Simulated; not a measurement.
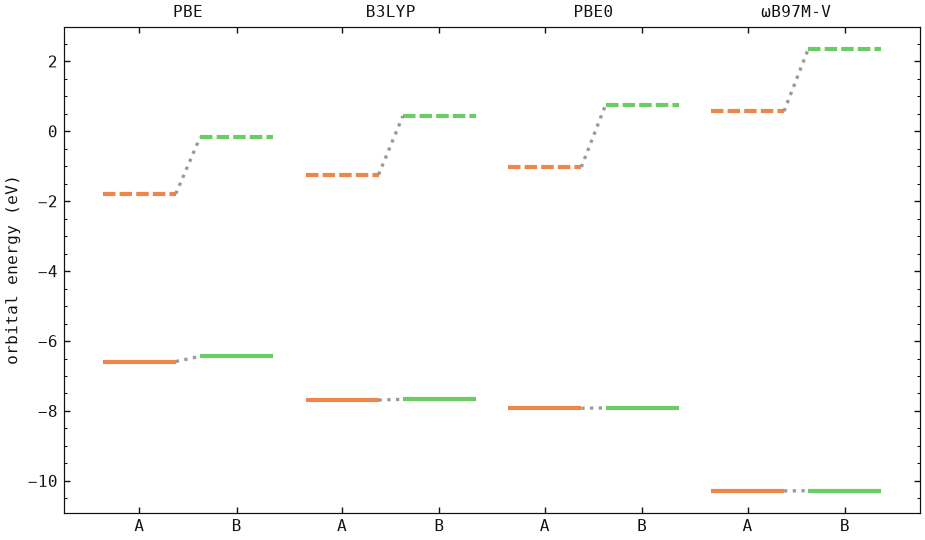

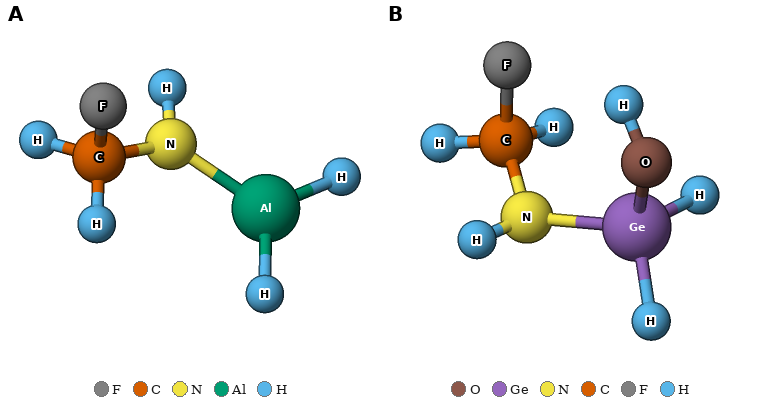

One change: A, CH₅AlFN (SMILES FC[NH][AlH2]), becomes B, CH₆FGeNO (SMILES [OH][GeH2][NH]CF). AlH₂ on N is replaced by GeH₃O (bound through Ge). HOMO (solid) and LUMO (dashed) computed in def2-TZVPP at PBE0-D4/def2-TZVP geometries, both minima by their frequencies, gas phase. Empty levels above zero depend strongly on the basis.

Question: What does the change do to HOMO and LUMO?

Answer: PBE: the HOMO rises by 0.15 eV, the LUMO rises by 1.62 eV, and the separation goes from 4.80 to 6.27 eV. B3LYP: the HOMO rises by 0.02 eV, the LUMO rises by 1.68 eV, and the separation goes from 6.45 to 8.11 eV. PBE0: the HOMO hardly moves, the LUMO rises by 1.78 eV, and the separation goes from 6.90 to 8.67 eV. ωB97M-V: the HOMO hardly moves, the LUMO rises by 1.79 eV, and the separation goes from 10.86 to 12.64 eV.

Question: Do the functionals agree on the effect?

Answer: They agree on the direction for both levels; the HOMO shift lies between 0.00 and 0.15 eV and the LUMO shift between 1.62 and 1.79 eV, while the separations themselves differ by up to 6.4 eV between functionals.

Caveats: one conformer of each flexible molecule.
